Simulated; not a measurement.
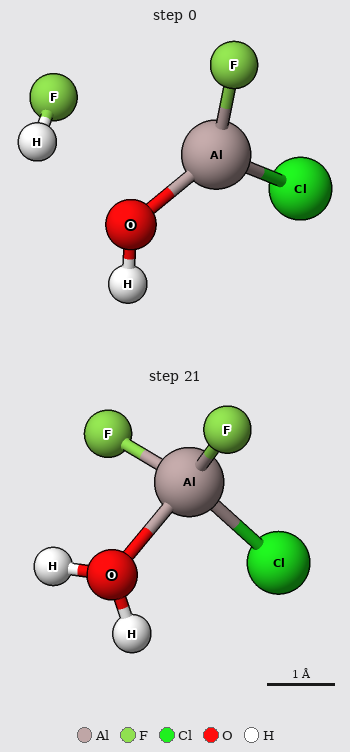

The structure of AlH2OClF2 before (top) and after (bottom) a relaxation, at one scale.

Style: ball-and-stick. Shown face on.

The run was meant to prepare an end point of a later path (reaction) calculation, from a guessed geometry; whether the relaxed structure still is that end point isn't judged here.

All numbers below come from an electronic-structure code, RKS r2SCAN-D4/def2-SVP. Set-up: no spin polarisation; force threshold 0.03 eV/Å; at most 50 steps.

### Describe what moved and what it gained.

Over 19 accepted moves (21 points after the start) the energy falls by 1.608 eV. The largest force component goes from 0.95 to 0.024 eV/Å. The line search rejected the trial steps at points 11, 19 of the run, counted from 0. An H atom moves most after the best rigid fit: 1.14 Å. By element the largest moves are H 1.14 Å, F 0.90 Å, Al 0.75 Å, Cl 0.40 Å, O 0.39 Å. Near-neighbour distances that change, for instance: F–H 0.929 → 2.477 Å, H–O 2.203 → 0.973 Å, Al–F 2.875 → 1.671 Å, Al–O 1.747 → 1.953 Å. New bonds form, among them: Al–F (2.88 → 1.67 Å), H–O (2.20 → 0.97 Å). Bonds break, among them: F–H (0.93 → 2.48 Å). Among the angles between lasting bonds that change: Cl–Al–O 121.5° → 98.4°, F–Al–O 117.4° → 105.5°, Al–O–H 120.0° → 112.5°. Cost: 32 s on 2 threads of Intel(R) Xeon(R) 6975P-C (Granite Rapids), with other jobs on the host, peak memory 0.19 GiB.

Limits of the set-up: the start holds two separate molecules, 2.2 Å apart at their closest, whose relative position is a soft coordinate.
